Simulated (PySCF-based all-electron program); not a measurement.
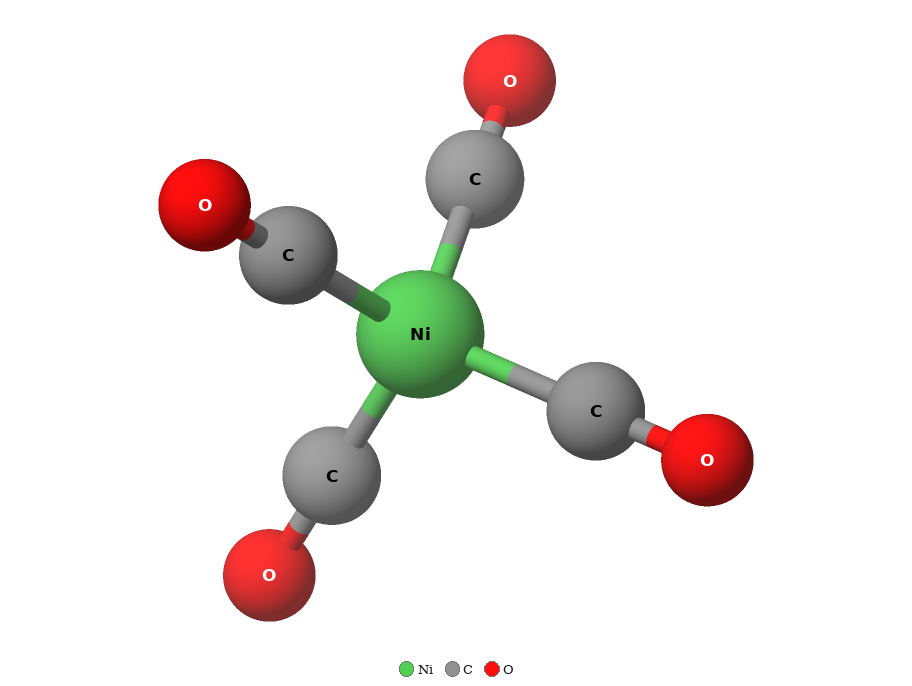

The picture comes from a calculation with PySCF-based all-electron program.

Charge 0, singlet. Geometry: a fixed input geometry, not necessarily a minimum.

Give the formula.

C₄NiO₄, 9 atoms: 4 carbon, 1 nickel and 4 oxygen.

Count the bonded pairs by element.

4 C–Ni, 4 C–O. Sticks follow a distance rule.
